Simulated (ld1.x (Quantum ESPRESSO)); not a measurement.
# A PAW potential for Au, from input to tests, part 2 of 2

Task: generate the file, and judge it by its errors in other configurations, its logarithmic derivatives, its ghosts and its cutoff.

ld1.x (Quantum ESPRESSO) 7.5; PBE, scalar-relativistic. Step numbers count through all parts.

## (3) Transferability test

Contents of Au.test.in:

```
 &input
   title='Au', zed=79., rel=1, dft='PBE', iswitch=2,
   config='[Xe] 4f14 5d10 6s0.75 6p0.25'
 /
 &test
   file_pseudo='Au.UPF', nconf=8,
   configts(1)='5d10 6s0.75 6p0.25',
   configts(2)='5d10 6s1 6p0',
   configts(3)='5d10 6s0 6p0',
   configts(4)='5d9 6s0 6p0',
   configts(5)='5d9 6s2 6p0',
   configts(6)='5d9 6s1 6p0',
   configts(7)='5d8 6s0 6p0',
   configts(8)='5d10 6s0 6p1'
 /
```

On the command line:

```console
$ ld1.x < Au.test.in > Au.test.out
```

Au.test.out, the pseudopotential blocks:

```text
     ---------------------- Testing the pseudopotential ----------------------

     Au
     scalar relativistic calculation

     atomic number is 79.00   valence charge is 11.00
     dft =SLA  PW   PBX  PBC   lsd =0 sic =0 latt =0  beta=0.20 tr2=1.0E-14
     mesh =1279 r(mesh) = 100.03820 xmin = -7.00 dx = 0.01250

     n l     nl             e AE (Ry)        e PS (Ry)    De AE-PS (Ry)
     3 2     5D   1(10.00)       -0.54957       -0.54958        0.00001
     1 0     6S   1( 0.75)       -0.45715       -0.45716        0.00000
     2 1     6P   1( 0.25)       -0.08209       -0.08209       -0.00000

     eps = 1.4E-16  iter =  4

     Etot =  -38023.658282 Ry,  -19011.829141 Ha, -517338.226001 eV
     Etotps =  -774.811269 Ry,    -387.405635 Ha,  -10541.844356 eV

     Ekin =     161.640862 Ry,      80.820431 Ha,    2199.235965 eV
     Encl =    -275.799512 Ry,    -137.899756 Ha,   -3752.443523 eV
     Ehrt =      63.877106 Ry,      31.938553 Ha,     869.092298 eV
     Ecxc =    -724.529725 Ry,    -362.264862 Ha,   -9857.729096 eV
     (Ecc =     -29.692748 Ry,     -14.846374 Ha,    -403.990419 eV)

     ---------------------- End of pseudopotential test ----------------------

     ---------------------- Testing the pseudopotential ----------------------

     Au
     scalar relativistic calculation

     atomic number is 79.00   valence charge is 11.00
     dft =SLA  PW   PBX  PBC   lsd =0 sic =0 latt =0  beta=0.20 tr2=1.0E-14
     mesh =1279 r(mesh) = 100.03820 xmin = -7.00 dx = 0.01250

     n l     nl             e AE (Ry)        e PS (Ry)    De AE-PS (Ry)
     3 2     5D   1(10.00)       -0.50544       -0.50547        0.00003
     1 0     6S   1( 1.00)       -0.42349       -0.42346       -0.00004
     2 1     6P   1( 0.00)       -0.05661       -0.05659       -0.00001

     eps = 7.0E-15  iter =  8

     Etot =  -38023.750736 Ry,  -19011.875368 Ha, -517339.483893 eV
     Etotps =  -774.903738 Ry,    -387.451869 Ha,  -10543.102465 eV
     dEtot_ae =      -0.092453 Ry
     dEtot_ps =      -0.092469 Ry,   Delta E=       0.000016 Ry

     Ekin =     161.690876 Ry,      80.845438 Ha,    2199.916437 eV
     Encl =    -276.390131 Ry,    -138.195065 Ha,   -3760.479303 eV
     Ehrt =      64.369969 Ry,      32.184985 Ha,     875.798049 eV
     Ecxc =    -724.574453 Ry,    -362.287226 Ha,   -9858.337648 eV
     (Ecc =     -29.692748 Ry,     -14.846374 Ha,    -403.990419 eV)

     ---------------------- End of pseudopotential test ----------------------

     ---------------------- Testing the pseudopotential ----------------------

     Au
     scalar relativistic calculation

     atomic number is 79.00   valence charge is 11.00
     dft =SLA  PW   PBX  PBC   lsd =0 sic =0 latt =0  beta=0.20 tr2=1.0E-14
     mesh =1279 r(mesh) = 100.03820 xmin = -7.00 dx = 0.01250

     n l     nl             e AE (Ry)        e PS (Ry)    De AE-PS (Ry)
     3 2     5D   1(10.00)       -1.12658       -1.12633       -0.00025
     1 0     6S   1( 0.00)       -0.97100       -0.97123        0.00022
     2 1     6P   1( 0.00)       -0.49333       -0.49353        0.00020

     eps = 9.5E-15  iter =  8

     Etot =  -38023.059216 Ry,  -19011.529608 Ha, -517330.075284 eV
     Etotps =  -774.211863 Ry,    -387.105931 Ha,  -10533.689015 eV
     dEtot_ae =       0.599067 Ry
     dEtot_ps =       0.599406 Ry,   Delta E=      -0.000340 Ry

     Ekin =     161.326647 Ry,      80.663324 Ha,    2194.960856 eV
     Encl =    -269.099116 Ry,    -134.549558 Ha,   -3661.279997 eV
     Ehrt =      57.750170 Ry,      28.875085 Ha,     785.731096 eV
     Ecxc =    -724.189564 Ry,    -362.094782 Ha,   -9853.100970 eV
     (Ecc =     -29.692748 Ry,     -14.846374 Ha,    -403.990419 eV)

     ---------------------- End of pseudopotential test ----------------------

     ---------------------- Testing the pseudopotential ----------------------

     Au
     scalar relativistic calculation

     atomic number is 79.00   valence charge is 11.00
     dft =SLA  PW   PBX  PBC   lsd =0 sic =0 latt =0  beta=0.20 tr2=1.0E-14
     mesh =1279 r(mesh) = 100.03820 xmin = -7.00 dx = 0.01250

     n l     nl             e AE (Ry)        e PS (Ry)    De AE-PS (Ry)
     3 2     5D   1( 9.00)       -2.00902       -2.01477        0.00575  !
     1 0     6S   1( 0.00)       -1.67262       -1.67385        0.00123
     2 1     6P   1( 0.00)       -1.07406       -1.07493        0.00087

     eps = 2.7E-15  iter =  7

     Etot =  -38021.500442 Ry,  -19010.750221 Ha, -517308.867094 eV
     Etotps =  -772.650665 Ry,    -386.325332 Ha,  -10512.447836 eV
     dEtot_ae =       2.157840 Ry
     dEtot_ps =       2.160604 Ry,   Delta E=      -0.002765 Ry

     Ekin =     158.048759 Ry,      79.024380 Ha,    2150.362917 eV
     Encl =    -256.573989 Ry,    -128.286994 Ha,   -3490.866952 eV
     Ehrt =      49.102936 Ry,      24.551468 Ha,     668.079479 eV
     Ecxc =    -723.228371 Ry,    -361.614186 Ha,   -9840.023279 eV
     (Ecc =     -29.692748 Ry,     -14.846374 Ha,    -403.990419 eV)

     ---------------------- End of pseudopotential test ----------------------

     ---------------------- Testing the pseudopotential ----------------------

     Au
     scalar relativistic calculation

     atomic number is 79.00   valence charge is 11.00
     dft =SLA  PW   PBX  PBC   lsd =0 sic =0 latt =0  beta=0.20 tr2=1.0E-14
     mesh =1279 r(mesh) = 100.03820 xmin = -7.00 dx = 0.01250

     n l     nl             e AE (Ry)        e PS (Ry)    De AE-PS (Ry)
     3 2     5D   1( 9.00)       -0.65775       -0.66097        0.00322
     1 0     6S   1( 2.00)       -0.48970       -0.48934       -0.00036
     2 1     6P   1( 0.00)       -0.08110       -0.08079       -0.00032

     eps = 7.4E-15  iter = 11

     Etot =  -38023.626286 Ry,  -19011.813143 Ha, -517337.790677 eV
     Etotps =  -774.777864 Ry,    -387.388932 Ha,  -10541.389860 eV
     dEtot_ae =       0.031996 Ry
     dEtot_ps =       0.033405 Ry,   Delta E=      -0.001409 Ry

     Ekin =     160.297664 Ry,      80.148832 Ha,    2180.960829 eV
     Encl =    -273.641025 Ry,    -136.820512 Ha,   -3723.075805 eV
     Ehrt =      62.751992 Ry,      31.375996 Ha,     853.784339 eV
     Ecxc =    -724.186496 Ry,    -362.093248 Ha,   -9853.059224 eV
     (Ecc =     -29.692748 Ry,     -14.846374 Ha,    -403.990419 eV)

     ---------------------- End of pseudopotential test ----------------------

     ---------------------- Testing the pseudopotential ----------------------

     Au
     scalar relativistic calculation

     atomic number is 79.00   valence charge is 11.00
     dft =SLA  PW   PBX  PBC   lsd =0 sic =0 latt =0  beta=0.20 tr2=1.0E-14
     mesh =1279 r(mesh) = 100.03820 xmin = -7.00 dx = 0.01250

     n l     nl             e AE (Ry)        e PS (Ry)    De AE-PS (Ry)
     3 2     5D   1( 9.00)       -1.29887       -1.30285        0.00398
     1 0     6S   1( 1.00)       -1.05448       -1.05470        0.00022
     2 1     6P   1( 0.00)       -0.54241       -0.54240       -0.00001

     eps = 7.1E-15  iter = 11

     Etot =  -38022.859664 Ry,  -19011.429832 Ha, -517327.360245 eV
     Etotps =  -774.011050 Ry,    -387.005525 Ha,  -10530.956825 eV
     dEtot_ae =       0.798618 Ry
     dEtot_ps =       0.800219 Ry,   Delta E=      -0.001600 Ry

     Ekin =     159.634015 Ry,      79.817007 Ha,    2171.931417 eV
     Encl =    -265.885343 Ry,    -132.942671 Ha,   -3617.554379 eV
     Ehrt =      55.975969 Ry,      27.987984 Ha,     761.591854 eV
     Ecxc =    -723.735691 Ry,    -361.867846 Ha,   -9846.925718 eV
     (Ecc =     -29.692748 Ry,     -14.846374 Ha,    -403.990419 eV)

     ---------------------- End of pseudopotential test ----------------------

     ---------------------- Testing the pseudopotential ----------------------

     Au
     scalar relativistic calculation

     atomic number is 79.00   valence charge is 11.00
     dft =SLA  PW   PBX  PBC   lsd =0 sic =0 latt =0  beta=0.20 tr2=1.0E-14
     mesh =1279 r(mesh) = 100.03820 xmin = -7.00 dx = 0.01250

     n l     nl             e AE (Ry)        e PS (Ry)    De AE-PS (Ry)
     3 2     5D   1( 8.00)       -2.98610       -3.00540        0.01930  !
     1 0     6S   1( 0.00)       -2.44533       -2.45096        0.00563  !
     2 1     6P   1( 0.00)       -1.73688       -1.74167        0.00479

     eps = 3.7E-15  iter =  7

     Etot =  -38019.010518 Ry,  -19009.505259 Ha, -517274.989951 eV
     Etotps =  -770.148358 Ry,    -385.074179 Ha,  -10478.402215 eV
     dEtot_ae =       4.647764 Ry
     dEtot_ps =       4.662911 Ry,   Delta E=      -0.015147 Ry

     Ekin =     152.482822 Ry,      76.241411 Ha,    2074.634486 eV
     Encl =    -241.037023 Ry,    -120.518512 Ha,   -3279.475770 eV
     Ehrt =      40.464284 Ry,      20.232142 Ha,     550.544630 eV
     Ecxc =    -722.058441 Ry,    -361.029220 Ha,   -9824.105562 eV
     (Ecc =     -29.692748 Ry,     -14.846374 Ha,    -403.990419 eV)

     ---------------------- End of pseudopotential test ----------------------

     ---------------------- Testing the pseudopotential ----------------------

     Au
     scalar relativistic calculation

     atomic number is 79.00   valence charge is 11.00
     dft =SLA  PW   PBX  PBC   lsd =0 sic =0 latt =0  beta=0.20 tr2=1.0E-14
     mesh =1279 r(mesh) = 100.03820 xmin = -7.00 dx = 0.01250

     n l     nl             e AE (Ry)        e PS (Ry)    De AE-PS (Ry)
     3 2     5D   1(10.00)       -0.66180       -0.66176       -0.00004
     1 0     6S   1( 0.00)       -0.53951       -0.53958        0.00007
     2 1     6P   1( 1.00)       -0.13377       -0.13378        0.00001

     eps = 8.7E-15  iter = 10

     Etot =  -38023.364987 Ry,  -19011.682494 Ha, -517334.235523 eV
     Etotps =  -774.517844 Ry,    -387.258922 Ha,  -10537.852105 eV
     dEtot_ae =       0.293295 Ry
     dEtot_ps =       0.293425 Ry,   Delta E=      -0.000130 Ry

     Ekin =     161.427692 Ry,      80.713846 Ha,    2196.335644 eV
     Encl =    -274.172785 Ry,    -137.086392 Ha,   -3730.310772 eV
     Ehrt =      62.642575 Ry,      31.321287 Ha,     852.295649 eV
     Ecxc =    -724.415326 Ry,    -362.207663 Ha,   -9856.172625 eV
     (Ecc =     -29.692748 Ry,     -14.846374 Ha,    -403.990419 eV)

     ---------------------- End of pseudopotential test ----------------------
```

Energies count from the reference configuration 5d10 6s0.75 6p0.25; the error is all-electron less pseudo.

| valence configuration | charge | ΔE all-electron (eV) | error AE − PS (meV) |
| --- | --- | --- | --- |
| 5d10 6s1 6p0 | 0 | -1.258 | +0.2 |
| 5d10 6s0 6p0 | +1 | 8.151 | -4.6 |
| 5d9 6s0 6p0 | +2 | 29.359 | -38 |
| 5d9 6s2 6p0 | 0 | 0.435 | -19 |
| 5d9 6s1 6p0 | +1 | 10.866 | -22 |
| 5d8 6s0 6p0 | +3 | 63.236 | -206 |
| 5d10 6s0 6p1 | 0 | 3.990 | -1.8 |

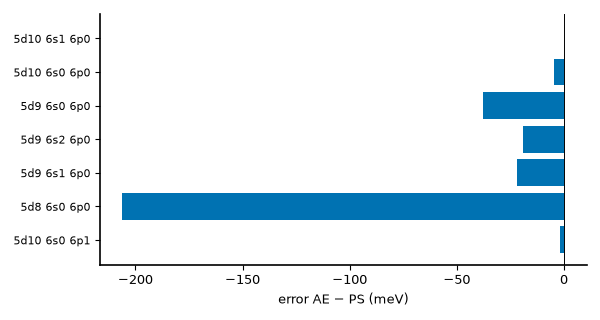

Error of the potential in each test configuration.

## (4) Scattering by logarithmic derivatives

Taken from the files of the generation run. The phase is arctan(r·u′/u) with u = r·R, unwrapped, with energies in Ry. A pole is an energy at which the radial function vanishes at the test radius. The pseudo phase is shifted by a multiple of π to meet the all-electron one at the reference energy. Levels narrower than the energy grid can be missing from the poles. The last column is the largest difference on the grid between −1 and +1 Ry.

| channel | radius (bohr) | reference (Ry) | poles AE | poles PS | window around the reference with phases within 0.05 rad (Ry) | largest difference near zero (rad) |
| --- | --- | --- | --- | --- | --- | --- |
| s | 3.62 | -0.46 | -0.03, 3.95 | -0.03, 3.90 | the whole range | 0.000 |
| p | 3.62 | -0.08 | 0.90 | 0.89 | the whole range | 0.001 |
| d | 3.62 | -0.55 | -0.49, 2.51 | -0.49, 2.51 | the whole range | 0.001 |

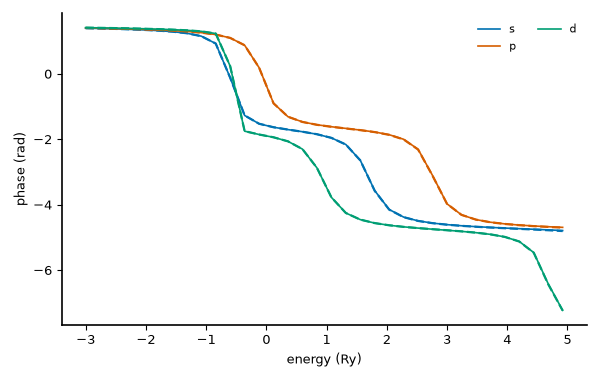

Phases by channel: all-electron solid, pseudo dashed.

## (5) Plane-wave convergence, by spherical Bessel functions

A separate test, outside the generator: the pseudo-atom's Hamiltonian at the reference potential is diagonalised in spherical Bessel functions j_l(qr) that vanish at 20 bohr, with q² up to the cutoff.

All-electron valence levels (Ry): 6s -0.4572, 6p -0.0821, 5d -0.5496. The lowest levels of each channel (Ry) by cutoff; the last column sums, over occupied levels, occupation times the distance from the level at 400 Ry. A positive value at high cutoff is not a bound level.

```tsv
cutoff (Ry)	s #1	s #2	p #1	p #2	d #1	f #1	Σ f·Δε (mRy)
8	-2.1851	-0.4567	-0.0820	0.0332	0.0292	0.0917	5788.7
15	-12.2557	-0.4571	-1.5159	-0.0820	-0.1410	0.0917	4086.8
21	-16.5037	-0.4572	-20.2259	-0.0820	-0.3624	0.0917	1872.8
35	-18.5012	-0.4572	-55.6048	-0.0820	-0.5304	0.0917	193.0
45	-18.7669	-0.4572	-58.5951	-0.0820	-0.5476	0.0917	20.5
50	-18.8258	-0.4572	-58.8638	-0.0820	-0.5491	0.0917	5.4
60	-18.8585	-0.4572	-59.0018	-0.0820	-0.5493	0.0917	4.1
80	-18.8710	-0.4572	-59.0413	-0.0820	-0.5495	0.0917	1.5
90	-18.8720	-0.4572	-59.0422	-0.0820	-0.5496	0.0917	0.6
110	-18.8724	-0.4572	-59.0442	-0.0820	-0.5496	0.0917	0.5
400	-18.8724	-0.4572	-59.0446	-0.0820	-0.5497	0.0917	0.0
```

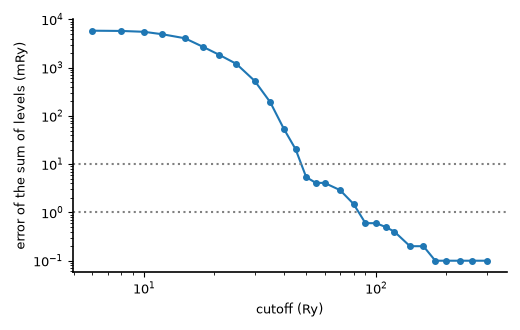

Occupation-weighted error of the valence levels against the cutoff; the dotted lines mark 10 and 1 mRy.

The sum stays within 10 mRy from 50 Ry and within 1 mRy from 90 Ry. The sum leaves out empty levels, which can need more. Ghost test: ghost states, bound below the all-electron valence or empty levels of the same l: p at -803.3 eV, s at -256.8 eV.

## (6) What came out

What follows sums up all 2 parts.

```
                                                quantity                             value
               cutoffs for 10 and 1 mRy, occupied levels                   50 Ry and 90 Ry
                                            bound ghosts  p at -803.34 eV, s at -256.77 eV
                            largest test error (AE − PS)         -206 meV, for 5d8 6s0 6p0
largest phase difference near zero energy, channels read                         0.001 rad
         lowest eigenvalue of the overlap (Bessel basis)                         0.025 (p)
               density cutoff estimated by the generator                            274 Ry
```

In words: A bound ghost (p, s) makes it unfit for use: electrons can fall into a state that the atom doesn't have. By total energies transferability is poor: the largest error is 206 meV on 63.2 eV, for 5d8 6s0 6p0. That test lies far up in energy; among those under 40 eV, nearer to bonding, the largest error is 38 meV. It counts as of middling hardness, with 50 Ry needed at the looser tolerance. The slowest occupied level is 5d: taken alone it needs 50 Ry to come within 1 mRy, against 6 Ry or less for 6s. Near zero energy the phases of the channels with partial waves agree within 0.001 rad.

Time and hardware: the calculation behind this needed 2 s (wall time) on one thread of Arm Neoverse V2. The machine was shared, so the time is rough.
